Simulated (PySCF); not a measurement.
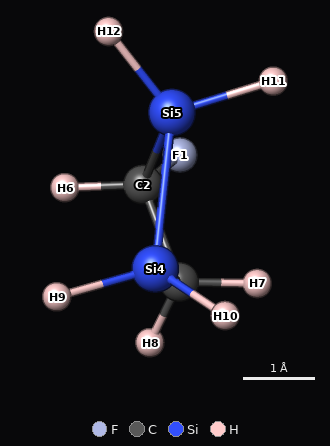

Figure 1. The input geometry of the first run (ball-and-stick view, seen at an oblique angle; atoms are numbered from 1 in the order of the input). Bond lengths as drawn: C–C 1.53 Å, C–F 1.38 Å, C–H 1.10 to 1.11 Å, C–Si 1.92 to 1.93 Å, H–Si 1.49 Å and Si–Si 2.34 Å.

## What a change does: NMR shielding calculation on C$_{2}$H$_{7}$FSi$_{2}$

System: C$_{2}$H$_{7}$FSi$_{2}$.
Method of the first run: GIAO PBE0/6-31G* NMR shielding, non-relativistic, gas phase (PySCF 2.14.0).

The geometry comes from this level: PBE0-D3(BJ)/def2-SVP. Text and figures count atoms from 1; the logs count them from 0 in places.

**The input, the first run**
```
{"job": {"kind": "nmr", "xc": "PBE0", "basis": "6-31G*", "pop": true}, "charge": 0, "multiplicity": 1}
F      0.318734    -2.158151    -1.042040
C      0.189252    -0.805465    -0.829222
C     -1.102091    -0.417541    -0.098763
Si    -0.523047     1.271020     0.601447
Si     1.467725     0.081178     0.319765
H      0.210672    -0.302353    -1.815798
H     -1.229117    -1.087263     0.770665
H     -2.016554    -0.478827    -0.708702
H     -0.724967     2.403526    -0.352233
H     -1.060982     1.636283     1.943815
H      1.789138    -0.771640     1.504342
H      2.721745     0.602776    -0.300299
```

The first line tells a small driver script what to run in PySCF; the rest is the geometry in Å.

Launched with:
```bash
OMP_NUM_THREADS=1 python <driver script> task.json out
```

Hardware: 1 CPU thread, shared host.

**Output (the first run)**
```
coarse grid: 10848 points
cycle   1  E = -758.7314267006  dE =  3.108e-01  |g| = 4.968e-01  |ddm| = 3.001e+00
cycle   2  E = -758.6987266457  dE =  3.270e-02  |g| = 6.718e-01  |ddm| = 9.571e-01
cycle   3  E = -758.7796204309  dE = -8.089e-02  |g| = 3.969e-02  |ddm| = 5.653e-01
cycle   4  E = -758.7797704457  dE = -1.500e-04  |g| = 2.767e-02  |ddm| = 5.584e-02
cycle   5  E = -758.7799622970  dE = -1.919e-04  |g| = 4.159e-03  |ddm| = 3.030e-02
cycle   6  E = -758.7799667035  dE = -4.406e-06  |g| = 8.567e-04  |ddm| = 5.519e-03
final grid: 95480 points
cycle   7  E = -758.7382196887  dE = -1.297e-05  |g| = 7.316e-03  |ddm| = 1.514e-02
cycle   8  E = -758.7382064465  dE =  1.324e-05  |g| = 1.078e-02  |ddm| = 1.509e-02
cycle   9  E = -758.7382320821  dE = -2.564e-05  |g| = 4.774e-04  |ddm| = 8.942e-03
cycle  10  E = -758.7382321379  dE = -5.580e-08  |g| = 1.588e-04  |ddm| = 6.950e-04
cycle  11  E = -758.7382321430  dE = -5.096e-09  |g| = 4.649e-05  |ddm| = 1.927e-04
cycle  12  E = -758.7382321436  dE = -5.919e-10  |g| = 1.031e-05  |ddm| = 6.714e-05
converged SCF energy = -758.7382321436

GIAO shielding tensors (ppm)
atom      isotropic    diamagn.    paramagn.     s11        s22        s33       span
  0 F      374.311     468.973     -94.662    304.911    376.721    441.300    136.389
  1 C      115.324     244.018    -128.694     73.850     94.893    177.228    103.377
  2 C      173.122     251.461     -78.339    152.199    171.893    195.275     43.076
  3 Si     474.702     882.049    -407.347    425.033    491.602    507.471     82.439
  4 Si     434.204     881.998    -447.794    382.381    430.376    489.856    107.475
  5 H       26.888      29.295      -2.406     23.852     27.894     28.919      5.068
  6 H       30.163      30.631      -0.468     27.837     28.352     34.300      6.463
  7 H       29.821      29.414       0.407     25.204     27.112     37.149     11.945
  8 H       28.021      29.484      -1.463     24.737     26.125     33.200      8.463
  9 H       27.886      29.112      -1.226     24.586     25.632     33.440      8.855
 10 H       27.259      29.590      -2.330     24.726     25.658     31.394      6.669
 11 H       27.333      28.900      -1.567     23.991     24.954     33.056      9.065
```

The second run used a changed input.

**The two runs side by side**

| quantity | the first run | the second run |
| --- | --- | --- |
| outcome | converged | converged |
| total energy (hartree) | −758.738232 | −758.874439 |
| HOMO (eV) | −7.44 | −7.59 |
| LUMO (eV) | 0.09 | −0.13 |
| dipole moment (D) | 1.34 | 1.50 |
| shielding of F1 (ppm) | 374.3 | 368.7 |
| shielding of C2 (ppm) | 115.3 | 101.2 |
| shielding of C3 (ppm) | 173.1 | 163.9 |
| shielding of Si4 (ppm) | 474.7 | 421.3 |
| shielding of Si5 (ppm) | 434.2 | 382.4 |
| shielding of H10 (ppm) | 27.9 | 27.2 |
| shielding of H12 (ppm) | 27.3 | 26.7 |
| SCF iterations | 12 | 13 |
| basis functions | 92 | 209 |
| wall time (shared host) | 7 s | 21 s |

What was changed in the input?

The change (lines with − go, lines with + come):
```diff
-"basis": "6-31G*"
+"basis": "def2-TZVP"
```

The total energy of the second run is 85.5 kcal/mol lower, which measures the change of settings and not a stability. The HOMO goes from −7.44 to −7.59 eV. The LUMO goes from 0.09 to −0.13 eV. The dipole moment goes from 1.34 to 1.50 D. Of all shieldings, the largest change is that of Si4, by −53.4 ppm. The SCF takes 13 iterations against 12. The basis functions go from 92 to 209.

**Output (the second run)**
```
coarse grid: 10848 points
cycle   1  E = -758.8304901277  dE =  2.947e-01  |g| = 4.954e-01  |ddm| = 2.550e+00
cycle   2  E = -758.7934662268  dE =  3.702e-02  |g| = 6.984e-01  |ddm| = 9.731e-01
cycle   3  E = -758.8747779570  dE = -8.131e-02  |g| = 5.583e-02  |ddm| = 6.435e-01
cycle   4  E = -758.8750764253  dE = -2.985e-04  |g| = 3.120e-02  |ddm| = 4.838e-02
cycle   5  E = -758.8752879412  dE = -2.115e-04  |g| = 7.140e-03  |ddm| = 2.425e-02
cycle   6  E = -758.8752997483  dE = -1.181e-05  |g| = 1.509e-03  |ddm| = 6.836e-03
cycle   7  E = -758.8753003211  dE = -5.728e-07  |g| = 3.339e-04  |ddm| = 1.426e-03
final grid: 95480 points
cycle   8  E = -758.8744314776  dE = -4.236e-05  |g| = 5.602e-03  |ddm| = 3.294e-02
cycle   9  E = -758.8744241961  dE =  7.281e-06  |g| = 7.930e-03  |ddm| = 8.739e-03
cycle  10  E = -758.8744386340  dE = -1.444e-05  |g| = 6.283e-04  |ddm| = 5.197e-03
cycle  11  E = -758.8744386930  dE = -5.904e-08  |g| = 2.849e-04  |ddm| = 6.746e-04
cycle  12  E = -758.8744387070  dE = -1.396e-08  |g| = 6.319e-05  |ddm| = 2.551e-04
cycle  13  E = -758.8744387079  dE = -9.247e-10  |g| = 1.449e-05  |ddm| = 7.470e-05
converged SCF energy = -758.8744387079

GIAO shielding tensors (ppm)
atom      isotropic    diamagn.    paramagn.     s11        s22        s33       span
  0 F      368.681     465.114     -96.433    300.132    367.171    438.738    138.606
  1 C      101.154     237.962    -136.807     56.294     78.636    168.533    112.240
  2 C      163.930     246.324     -82.394    141.659    162.676    187.454     45.795
  3 Si     421.321     879.422    -458.101    365.762    441.670    456.531     90.769
  4 Si     382.370     878.987    -496.617    331.032    377.135    438.943    107.911
  5 H       26.556      29.486      -2.929     23.687     27.028     28.953      5.266
  6 H       29.779      30.207      -0.428     27.666     27.980     33.690      6.024
  7 H       29.306      29.010       0.296     25.335     26.615     35.969     10.634
  8 H       27.404      29.208      -1.804     24.230     25.659     32.322      8.092
  9 H       27.200      28.873      -1.673     23.955     25.006     32.638      8.683
 10 H       26.805      29.370      -2.565     24.513     25.357     30.545      6.032
 11 H       26.655      28.895      -2.240     23.547     24.194     32.223      8.675
```

Hardware used for the timed runs behind this: one thread of Arm Neoverse V2. The machines were shared with other jobs.
